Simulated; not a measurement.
System: At²⁺ (Z = 85, 83 electrons), configuration [Xe] 4f14 5d10 6s2 6p3 (high spin). It is put inside a hard spherical wall of varying radius. Method: scalar-relativistic Kohn-Sham, LDA (Slater exchange, VWN5 correlation), spin-polarised, spherical densities, point nucleus; computed with the in-house radial solver. Wanted, and plotted below: the outer orbital energies (spin up).

The levels rise as the wall closes in: 6p↑ goes from −24.1 eV at 20 bohr to 14.4 eV at 2.5 bohr and passes zero between 3 and 2.5 bohr. On compression 5f↑ drops below 6d↑ between 5 and 3.5 bohr, 5f↑ drops below 7s↑ between 5 and 3.5 bohr and 6d↑ drops below 7s↑ between 7 and 6 bohr; in each crossing pair the level of higher l rises less. The fastest to rise is 7s↑ (by 127.9 eV), the slowest 5d↑ (by 19.9 eV): the wall presses hardest on the most extended orbitals.

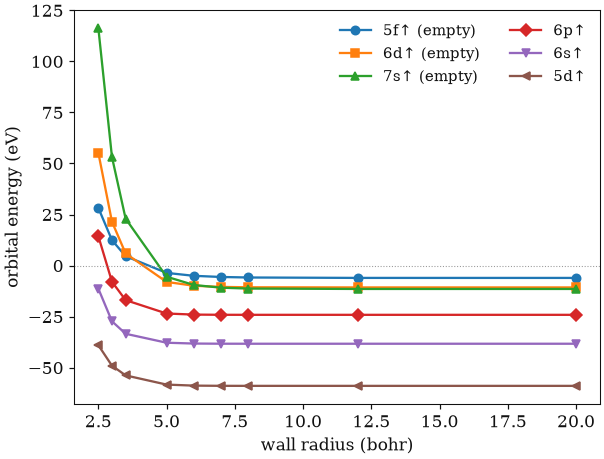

Time and hardware: 9 timed runs behind this took 0.23 to 0.26 s of wall time each (median 0.25 s), on one thread (processor not recorded).
